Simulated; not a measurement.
# Germanene monolayer: how its atoms lie

Germanene monolayer; a = 4.021 Å in the plane. The atoms were relaxed with PBE with D3(BJ) dispersion.

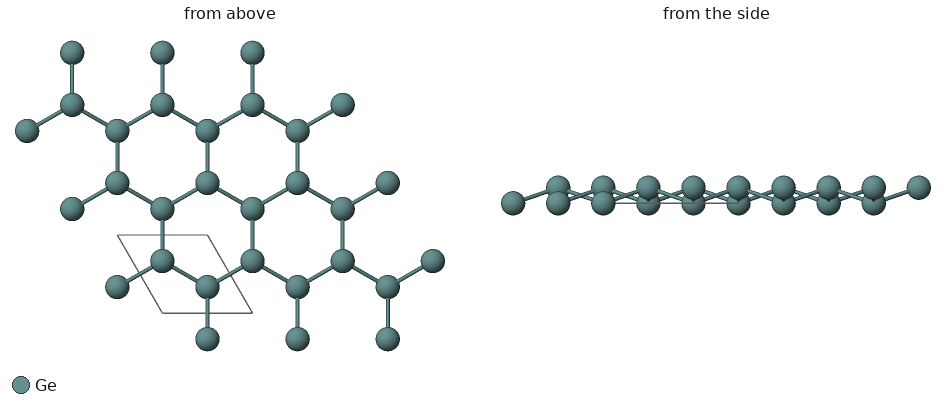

The atoms lie in two planes 0.69 Å apart, so the sheet is buckled. Each Ge has three Ge neighbours, 2.42 Å away, in a flat triangle.

The run (relaxation of atoms, PBE-D3(BJ), Ge, 2 atoms, charge -0.084015, k-mesh 18×18×1, cutoff 420 eV) took 13 s on 4 threads of Arm Neoverse V2, shared host.
